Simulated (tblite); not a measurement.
Molecular dynamics, with input and output: C₆H₉F₃ (part 1 of 3)

- system: C₆H₉F₃
- method: GFN2-xTB Langevin dynamics, gas phase (tblite 0.8.0)

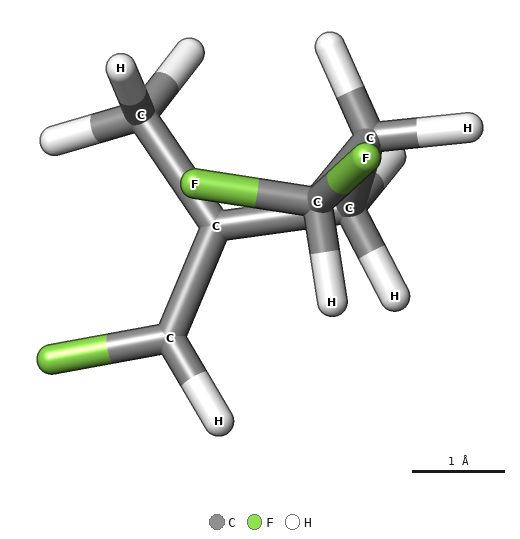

The structure as given in the input (stick view, seen at a tilt). Bond lengths as drawn: C–C 1.32 to 1.53 Å, C–F 1.35 to 1.36 Å and C–H 1.08 to 1.10 Å.

Results in brief:

```tsv
quantity	value
outcome	finished
mean temperature over the second half	505 K
trajectory	41 frames kept, 1000 fs
hardware	1 CPU thread, shared host
wall time	40 s
peak memory	0.18 GiB
```

Input file:
```
{"job": {"kind": "md", "xc": "GFN2-xTB", "basis": "xTB", "temperature": 600, "steps": 2000, "every": 50}, "charge": 0, "multiplicity": 1}
C     -1.754882     0.851453     0.250168
C     -0.992246    -0.395138    -0.073417
C     -1.243192    -1.552205     0.518492
F     -2.217946    -1.697953     1.435529
C      0.094265    -0.299195    -1.108794
C      1.246725     0.615879    -0.681480
C      1.925141     0.132996     0.590381
F      1.219620     0.480944     1.692781
F      3.141871     0.719510     0.729826
H     -2.662126     0.609782     0.796334
H     -2.015604     1.387584    -0.660343
H     -1.150388     1.506977     0.875465
H     -0.726258    -2.483005     0.336326
H      0.486762    -1.294513    -1.326198
H     -0.331660     0.104763    -2.030403
H      2.005659     0.642717    -1.465206
H      0.890079     1.632884    -0.512838
H      2.075420    -0.957161     0.621722
```

The first line tells a small driver script what to run in tblite; the rest is the geometry in Å.

Launched with:
```bash
OMP_NUM_THREADS=1 python <driver script> task.json out
```

Log:
```
t/fs     T/K      E/eV
    0.0   508.9   -860.47624
   25.0   310.0   -859.45501
   50.0   352.8   -859.68198
   75.0   219.0   -859.51683
  100.0   327.0   -859.60852
  125.0   358.5   -859.70555
  150.0   415.5   -859.70900
  175.0   414.0   -859.63578
  200.0   528.4   -859.37245
  225.0   678.6   -859.32132
  250.0   545.8   -858.94474
  275.0   598.7   -859.07755
  300.0   689.5   -858.86544
  325.0   678.1   -859.15355
  350.0   819.0   -859.35201
  375.0   645.2   -859.23557
  400.0   796.7   -859.27460
  425.0   611.2   -859.28790
  450.0   516.0   -859.67475
  475.0   459.1   -859.56585
  500.0   381.3   -859.47276
  525.0   508.3   -859.65526
  550.0   484.6   -859.58020
  575.0   443.9   -859.50892
  600.0   458.9   -859.56477
  625.0   480.1   -859.54951
  650.0   391.6   -859.27799
  675.0   508.1   -859.38140
  700.0   474.7   -859.28816
  725.0   600.7   -859.62688
  750.0   410.9   -859.26643
  775.0   400.4   -859.20412
  800.0   541.5   -859.53416
  825.0   442.0   -859.60241
  850.0   509.1   -859.46211
  875.0   403.0   -859.05473
  900.0   614.3   -859.09212
  925.0   649.0   -859.26415
  950.0   543.3   -859.32085
  975.0   833.4   -859.71464
 1000.0   534.7   -859.09427
```

Trajectory as extended XYZ (Å, eV, eV/Å), 41 frames, from step=0 to step=40:
```
18
Properties=species:S:1:pos:R:3:forces:R:3 step=0 time_fs=0.0 energy=-860.47624 temperature=508.9
C    -1.7549    0.8515    0.2502    0.0017  -0.0003  -0.0009
C    -0.9922   -0.3951   -0.0734    0.0070   0.0023   0.0053
C    -1.2432   -1.5522    0.5185   -0.0022  -0.0026  -0.0029
F    -2.2179   -1.6980    1.4355    0.0044  -0.0050   0.0014
C     0.0943   -0.2992   -1.1088    0.0016   0.0000  -0.0003
C     1.2467    0.6159   -0.6815   -0.0029   0.0037  -0.0041
C     1.9251    0.1330    0.5904   -0.0042  -0.0017  -0.0039
F     1.2196    0.4809    1.6928    0.0017   0.0034   0.0018
F     3.1419    0.7195    0.7298   -0.0017   0.0014   0.0047
H    -2.6621    0.6098    0.7963   -0.0023   0.0057  -0.0009
H    -2.0156    1.3876   -0.6603    0.0010  -0.0006  -0.0023
H    -1.1504    1.5070    0.8755    0.0000   0.0024   0.0037
H    -0.7263   -2.4830    0.3363   -0.0036  -0.0018  -0.0053
H     0.4868   -1.2945   -1.3262   -0.0028  -0.0010   0.0043
H    -0.3317    0.1048   -2.0304    0.0011  -0.0042   0.0025
H     2.0057    0.6427   -1.4652   -0.0017   0.0010  -0.0003
H     0.8901    1.6329   -0.5128   -0.0008   0.0049  -0.0043
H     2.0754   -0.9572    0.6217    0.0036  -0.0077   0.0014
18
Properties=species:S:1:pos:R:3:forces:R:3 step=1 time_fs=25.0 energy=-859.45501 temperature=310.0
C    -1.8784    0.7752    0.2402   -0.2632   0.0400   0.1190
C    -0.9652   -0.4130   -0.0745   -0.8084   1.9915  -2.2388
C    -1.1795   -1.5350    0.5386   -0.7535  -1.5167   1.0358
F    -2.2128   -1.6750    1.4036   -0.0394   0.1853   0.2477
C     0.1200   -0.3318   -1.2117   -0.3444   0.1324   3.5763
C     1.2079    0.6182   -0.6295   -1.9932   1.6175  -0.7721
C     1.9690    0.1448    0.6209   -1.5702  -0.0620  -1.2477
F     1.2259    0.3831    1.7090    0.1013   0.5014   0.8192
F     3.1055    0.8134    0.6211    1.2019   1.0696   0.7737
H    -2.4369    0.6485    1.1840    0.2922  -0.4312  -0.4283
H    -2.6608    1.0711   -0.5120    1.1358  -0.5437   0.3263
H    -1.2234    1.6065    0.4486    0.0673   0.5086  -0.2676
H    -0.6928   -2.4904    0.5244    0.5375  -0.0873  -0.4169
H     0.4745   -1.3458   -1.1332    0.5410  -0.3533  -0.8790
H    -0.2362   -0.0478   -2.1889   -0.1227   0.1140   0.1326
H     1.9302    0.8060   -1.3794    0.9963  -0.0095  -0.8317
H     0.6816    1.7164   -0.5320    1.2561  -2.4668   0.4990
H     2.2628   -0.8983    0.6953   -0.2343  -0.6896  -0.4475
18
Properties=species:S:1:pos:R:3:forces:R:3 step=2 time_fs=50.0 energy=-859.68198 temperature=352.8
C    -1.8846    0.6737    0.3125    0.2424   2.8848   1.3328
C    -1.0765   -0.4393   -0.0864    1.0859  -2.9477   0.6456
C    -1.2230   -1.6112    0.5660    0.4201   0.1395  -1.2339
F    -2.1770   -1.7225    1.4818   -0.6141  -0.0653   0.7168
C    -0.0094   -0.2962   -1.1383   -0.4529  -1.0137   0.3158
C     1.1412    0.5958   -0.7152   -0.7879   1.7371  -1.6046
C     1.9009    0.1333    0.4505    0.8543   0.0982   1.6407
F     1.3032    0.3944    1.6602   -0.4073  -0.7973  -0.5017
F     3.0338    0.8658    0.6099    0.6029  -0.0036  -0.4942
H    -1.8026    0.9095    1.3936    0.1079  -0.4887  -0.1758
H    -2.9410    0.5462    0.1797   -0.3897   0.0805  -0.6140
H    -1.4366    1.5852   -0.1293   -0.9327  -0.2460  -0.2405
H    -0.7882   -2.6084    0.3840    0.0799   0.8214  -0.0636
H     0.3242   -1.3746   -1.2971   -0.2338   1.5400  -0.6751
H    -0.4747    0.2905   -1.9460    0.1704  -1.0878  -0.3779
H     1.8593    0.7050   -1.5364    0.1007  -0.4062  -0.0593
H     0.7075    1.6459   -0.6947    0.6198  -0.9270   0.9287
H     2.2238   -0.9445    0.3444   -0.4659   0.6817   0.4602
18
Properties=species:S:1:pos:R:3:forces:R:3 step=3 time_fs=75.0 energy=-859.51683 temperature=219.0
C    -1.8605    0.7170    0.4693    1.5117   0.8088   1.0027
C    -1.0711   -0.4635    0.0123    0.5812  -1.2480   0.5035
C    -1.3539   -1.6858    0.4917    0.8831   0.6971  -0.2208
F    -2.1399   -1.8224    1.5847   -0.0250  -0.2663  -0.5718
C    -0.0459   -0.2542   -1.1044    0.6453  -0.9470   0.6647
C     1.1344    0.7016   -0.7743   -1.4423   0.5503  -0.1226
C     1.8789    0.1945    0.3894    2.1099  -0.2393   1.6556
F     1.2148    0.3031    1.6381    1.2456  -0.1546  -2.1115
F     3.1520    0.8808    0.5233   -2.0184  -0.7376   0.1100
H    -1.5099    1.2937    1.3604    0.4814  -0.9038  -0.2238
H    -2.8287    0.4236    0.7768   -1.0836  -0.1436  -0.3670
H    -1.7471    1.4587   -0.2838   -0.8245   0.5479  -0.8575
H    -0.8919   -2.6058    0.1170   -0.3403   0.3061   0.4534
H     0.4800   -1.2158   -1.5110   -1.4785   1.3954   0.7448
H    -0.6281    0.2607   -1.8229   -0.2773   0.0991  -1.4152
H     1.7571    0.6903   -1.6365    0.8837  -0.2204  -0.6500
H     0.8499    1.7619   -0.7080   -0.2939  -0.3080   0.5826
H     2.2167   -0.8700    0.1730   -0.5582   0.7641   0.8228
18
Properties=species:S:1:pos:R:3:forces:R:3 step=4 time_fs=100.0 energy=-859.60852 temperature=327.0
C    -1.7812    0.7416    0.6099   -0.3331  -0.9122  -0.1348
C    -1.0994   -0.4752    0.0117    1.3876   1.8235  -1.4768
C    -1.2627   -1.6742    0.4828   -0.6905  -0.6454   1.3776
F    -2.0290   -1.9098    1.6035    0.3724  -0.0972  -0.9111
C    -0.0619   -0.2654   -1.1711   -0.0743   0.6044   2.1412
C     1.1045    0.7352   -0.6953   -1.9110  -2.6971  -1.4157
C     1.9148    0.0487    0.3759    1.0341   2.3116   0.0004
F     1.2656    0.2846    1.5446    0.2660  -0.9555  -0.0072
F     3.0416    0.8685    0.4879    0.0864  -0.5563   0.1853
H    -1.2024    1.1194    1.4145    0.9784   0.4652   0.5805
H    -2.6818    0.3984    1.1525    0.0389   0.2771  -0.8291
H    -1.9441    1.5567   -0.0988   -0.2232  -0.4474   0.0652
H    -0.8027   -2.5300    0.0639    0.1747  -0.8149   0.0506
H     0.5125   -1.1700   -1.4893   -1.0040   0.4660   0.3497
H    -0.6779    0.1176   -1.9715    0.3542   0.2847  -0.3966
H     1.5781    1.0137   -1.6021    1.2876  -0.3017  -0.7433
H     0.8388    1.6628   -0.3020   -1.1859   1.3130   0.9557
H     2.3252   -0.9560    0.2449   -0.5584  -0.1179   0.2086
18
Properties=species:S:1:pos:R:3:forces:R:3 step=5 time_fs=125.0 energy=-859.70555 temperature=358.5
C    -1.6780    0.6775    0.6895   -3.1965   1.1719   0.3133
C    -1.0749   -0.4881    0.1011    1.0148  -1.4958  -0.7490
C    -1.1527   -1.7414    0.5599   -0.6282   2.4757  -0.2076
F    -1.9355   -2.0121    1.5916   -0.3762  -0.6051   0.7742
C    -0.2203   -0.2695   -1.1110   -1.0900   0.6001  -0.5090
C     1.0241    0.5643   -0.8378    1.1868  -0.4632  -1.1330
C     1.8569    0.1343    0.3631    1.6946  -0.9337  -0.4750
F     1.3135    0.1792    1.5641   -1.2158   0.2702   0.6742
F     3.0403    0.8209    0.5573   -0.3226   0.9629  -0.6902
H    -1.1701    1.0640    1.5234    1.1473   0.5453   0.8963
H    -2.6786    0.4065    1.1609    0.8238   0.1860  -0.7135
H    -1.8721    1.5102   -0.0321    0.2789  -0.7810   0.4573
H    -0.7246   -2.5339    0.0504    0.6021  -1.5528  -0.3893
H     0.0824   -1.2080   -1.5075    0.4699  -1.0015  -0.1744
H    -0.8833    0.1384   -1.9434    0.9163   0.1971   0.9885
H     1.6308    0.4552   -1.7818   -0.0084   0.0273   1.0048
H     0.8985    1.6008   -0.7374   -0.8416   1.5078   0.2174
H     2.2938   -0.8527    0.2469   -0.4550  -1.1112  -0.2850
18
Properties=species:S:1:pos:R:3:forces:R:3 step=6 time_fs=150.0 energy=-859.70900 temperature=415.5
C    -1.5929    0.6606    0.7876   -1.5718   0.6255   0.3857
C    -1.0277   -0.5244    0.1293    1.0003  -1.5410  -1.0446
C    -1.2635   -1.7812    0.5532    1.6030   1.0565  -1.3627
F    -1.8764   -2.0733    1.6697   -1.1054  -0.0785   1.2432
C    -0.1201   -0.3197   -1.1317   -1.7751  -0.5459   0.5792
C     1.1052    0.5266   -0.7989   -1.6712   2.6175  -0.2929
C     1.8286    0.0481    0.3913    1.3437  -0.8493   0.0562
F     1.1992    0.0373    1.5790   -0.2358   0.5764  -0.0160
F     2.9449    0.7894    0.5070    0.6966   1.1933   0.6265
H    -1.0855    0.9281    1.7276   -0.1060  -0.0133  -0.5525
H    -2.6526    0.4444    1.0369    0.4793  -0.0900   0.2775
H    -1.7031    1.5079    0.1046    0.6212  -0.0048   0.1567
H    -0.8129   -2.6847    0.1446   -0.0905   0.2752  -0.2476
H     0.0559   -1.3231   -1.5662    0.6842   0.4368   0.5010
H    -0.7508    0.1346   -1.9095    0.2390   0.4511   0.2474
H     1.7505    0.6528   -1.6931   -0.1317  -0.3069   0.7558
H     0.8285    1.6430   -0.4543    0.0146  -2.0418  -1.0200
H     2.2627   -0.9179    0.2857    0.0056  -1.7608  -0.2929
18
Properties=species:S:1:pos:R:3:forces:R:3 step=7 time_fs=175.0 energy=-859.63578 temperature=414.0
C    -1.6509    0.5709    0.8032    0.2036  -0.7090   1.2424
C    -1.0789   -0.6307    0.0671    0.8027   2.4277  -0.9818
C    -1.2714   -1.8356    0.5126    0.3207  -2.1040  -0.1130
F    -1.9341   -2.0762    1.6382   -0.7329   0.0023   0.6610
C    -0.0977   -0.3675   -1.1130   -1.8940  -3.1724   0.0506
C     1.0665    0.4738   -0.7721   -0.8121   2.1719   1.6543
C     1.8808   -0.1088    0.3673    0.1528  -0.6236  -0.7246
F     1.1204   -0.0149    1.4619    0.1757  -0.0713   0.9861
F     2.9600    0.6528    0.5337    0.9183   0.8008   0.4943
H    -1.1225    0.6329    1.8232   -0.8567   0.1997  -1.5009
H    -2.7297    0.4650    0.9884    0.3769  -0.3287   0.0947
H    -1.5673    1.4766    0.2359    0.4520   0.3649  -0.1389
H    -0.9527   -2.8141    0.1032    0.0706   0.8405  -0.0326
H     0.1477   -1.4456   -1.4219    0.4493   1.2910   0.2945
H    -0.6096   -0.0097   -1.9918   -0.4173   0.6086  -0.0926
H     1.6338    0.7287   -1.6516    0.3787   0.0722  -0.0150
H     0.6405    1.4938   -0.2396    1.0246  -1.9707  -1.5015
H     2.2939   -1.1469    0.3314   -0.6129   0.2001  -0.3770
18
Properties=species:S:1:pos:R:3:forces:R:3 step=8 time_fs=200.0 energy=-859.37245 temperature=528.4
C    -1.6534    0.5946    0.6945    0.5123   0.0957   1.3366
C    -1.0354   -0.6330    0.0756   -1.7301   0.5780   0.7531
C    -1.3426   -1.8504    0.5059   -0.2435   1.7390   1.4566
F    -1.9763   -2.0731    1.7024    0.0760   0.2019  -0.8983
C    -0.2620   -0.3779   -1.1512    0.3119  -2.4289  -0.5219
C     1.0144    0.4523   -0.8813   -0.2988   0.0790   0.4888
C     1.8003   -0.1429    0.3382    0.3840  -1.1940  -0.5967
F     1.1752   -0.1158    1.5245   -0.1324   0.0437  -0.0776
F     3.0323    0.4174    0.6050   -0.8246   0.0908  -0.6532
H    -1.0645    0.6563    1.6970   -0.9899   0.9518  -1.7024
H    -2.6945    0.4305    0.9988    0.2699  -0.1597  -0.1243
H    -1.6725    1.4707   -0.0205    0.5475  -0.8815   1.2549
H    -0.9808   -2.7070    0.0778    0.7005  -1.9956  -0.7238
H    -0.1020   -1.4275   -1.5561    0.8739   0.9696   0.2133
H    -0.9906   -0.0322   -1.8650    0.2521   1.1696  -0.4539
H     1.7512    0.2592   -1.6410    0.0498   0.4015  -0.8080
H     0.7024    1.5412   -0.8679    0.7568  -1.2018   0.4868
H     2.0465   -1.2648    0.0639   -0.5154   1.5409   0.5701
18
Properties=species:S:1:pos:R:3:forces:R:3 step=9 time_fs=225.0 energy=-859.32132 temperature=678.6
C    -1.6803    0.7100    0.7237   -1.3877  -1.9385  -2.3424
C    -1.1940   -0.5815    0.0063   -0.0153  -1.5376   3.3999
C    -1.2794   -1.8336    0.5753   -1.6218   3.4915   0.2971
F    -2.0809   -2.0709    1.6967    1.0826   0.2122  -1.4704
C    -0.2927   -0.3764   -1.1401   -0.6944   1.5011  -1.5899
C     1.0611    0.3738   -0.8067   -0.1548  -5.0752  -0.9934
C     1.7558   -0.3700    0.3119   -0.1833   0.3678   1.6247
F     1.1234   -0.1515    1.5259    0.2535  -0.7196  -0.5878
F     2.9543    0.2634    0.5415   -0.0426  -0.8659  -0.3861
H    -0.7988    1.1311    1.1578   -0.2058   0.6387   0.2745
H    -2.4972    0.4363    1.4251    0.8773   0.4330  -0.2774
H    -2.1435    1.2524   -0.1688    0.6973   0.0957   1.5695
H    -0.9750   -2.6768    0.0508    0.4025  -1.4223  -0.2674
H    -0.2038   -1.3107   -1.6829    0.7054  -0.1632   0.0404
H    -0.9284    0.2693   -1.8356    1.0781  -0.3479   0.4444
H     1.8381    0.1337   -1.5417   -0.5811   0.8234  -0.8380
H     0.9039    1.3487   -0.6029   -0.2964   2.9341   0.5485
H     1.8629   -1.5036    0.1120    0.0864   1.5728   0.5539
18
Properties=species:S:1:pos:R:3:forces:R:3 step=10 time_fs=250.0 energy=-858.94474 temperature=545.8
C    -1.6199    0.7465    0.7434   -1.6717  -2.2518  -1.6176
C    -1.1424   -0.4927    0.0162    0.7583  -1.0935   2.1018
C    -1.3068   -1.7009    0.5493    0.9214  -1.5635  -0.3691
F    -2.0935   -2.0722    1.6182    0.8917   0.5336  -1.0748
C    -0.2268   -0.4502   -1.1584   -1.2867   3.0690  -0.5413
C     1.0966    0.2320   -0.7660   -0.1371  -3.2516  -0.1344
C     1.7808   -0.5208    0.3989   -2.1401   1.2105   0.9944
F     1.0672   -0.2048    1.6436    1.5980  -0.4473  -1.7624
F     2.9925    0.0429    0.4510    0.3228  -0.7956   0.8451
H    -0.9153    1.5323    0.6053   -0.0102   0.4647   0.7811
H    -2.0710    0.3902    1.6836    1.0228   0.9188  -0.0102
H    -2.4825    0.8518    0.0989   -0.7129   1.4483  -0.0470
H    -0.6468   -2.5399    0.1030   -1.7561   0.7434   0.9154
H    -0.2112   -1.3955   -1.6071    0.6024  -1.2131  -0.6152
H    -0.7442    0.2667   -1.8918    0.7242  -0.8649   0.5134
H     1.8490    0.0501   -1.5523   -0.4781   1.0940  -0.0045
H     0.7856    1.1748   -0.4191    0.6613   1.3650  -0.0987
H     1.7052   -1.6283    0.3282    0.6900   0.6339   0.1240
18
Properties=species:S:1:pos:R:3:forces:R:3 step=11 time_fs=275.0 energy=-859.07755 temperature=598.7
C    -1.5931    0.6989    0.8080    2.0213  -1.7447  -1.0534
C    -1.0349   -0.6055    0.1464   -0.1182   3.8893  -0.5566
C    -1.3187   -1.7924    0.5478    0.5264  -2.9742  -1.2112
F    -2.1145   -2.0183    1.5909    0.0364  -0.6597   0.0263
C    -0.1538   -0.4049   -1.0716   -1.7565  -0.8225   0.7478
C     1.1796    0.1322   -0.7603    1.4262   2.0936   2.0205
C     1.8239   -0.5404    0.4317   -0.3591  -1.4727   0.6649
F     1.1990   -0.2660    1.6092    0.4291   0.0631  -0.1459
F     3.1347   -0.1335    0.5882   -1.0671  -0.6124  -0.1923
H    -1.1812    1.4784    0.1496    0.2059   0.2211   1.2807
H    -1.3584    0.6119    1.8897   -0.2067   0.8201  -0.9864
H    -2.6124    0.6941    0.5758   -1.6795  -0.0052   0.3399
H    -0.8902   -2.6644   -0.1323   -1.2284   0.9623   2.0477
H     0.0438   -1.4165   -1.3744   -0.1159  -0.6035  -0.8514
H    -0.6687    0.1350   -1.8682    0.0799   0.0548   0.1646
H     1.7839   -0.3162   -1.4925    1.3202   0.8911  -1.6473
H     1.2928    1.2468   -0.4827   -0.3253  -1.4073  -1.2056
H     1.7069   -1.6881    0.2740    0.8112   1.3067   0.5576
18
Properties=species:S:1:pos:R:3:forces:R:3 step=12 time_fs=300.0 energy=-858.86544 temperature=689.5
C    -1.5865    0.6019    0.8252    1.0326  -2.6129  -3.2539
C    -0.9385   -0.7687    0.1469   -0.9726   3.2816  -0.8213
C    -1.3825   -1.9316    0.5834    1.9892  -0.5538  -1.6107
F    -2.3196   -2.0028    1.5038   -0.4692  -0.4490   0.6368
C    -0.0127   -0.3911   -1.1339   -2.0909  -3.1650   1.3457
C     1.3871    0.1005   -0.8075   -0.4941  -0.4001   2.7378
C     1.9363   -0.6331    0.4786    0.2574  -0.7445  -1.5760
F     1.3206   -0.2881    1.5952   -1.1425   0.3122   0.6884
F     3.1993   -0.2596    0.7465    0.8500   0.0220  -0.5403
H    -1.7021    1.2861   -0.0262    0.6041   0.2189   0.6283
H    -0.7544    0.6894    1.4616    0.1061   1.3939   1.1462
H    -2.5796    0.5070    1.2035   -0.0591  -0.5821   0.7513
H    -0.9055   -2.8931    0.2374   -0.9199   0.7294   0.5833
H    -0.0193   -1.4358   -1.6971    0.3579   2.1710   0.6495
H    -0.6545    0.3356   -1.6523    0.6916  -0.3274  -0.1542
H     2.0608   -0.0144   -1.6319    0.3234   0.1591  -0.1625
H     1.3662    1.0781   -0.3206   -0.1666   0.6320  -1.0889
H     1.8969   -1.7300    0.3875    0.1025  -0.0852   0.0404
```

Hardware used: one thread of Intel Xeon at 2.5 GHz. The machine was shared with other jobs.
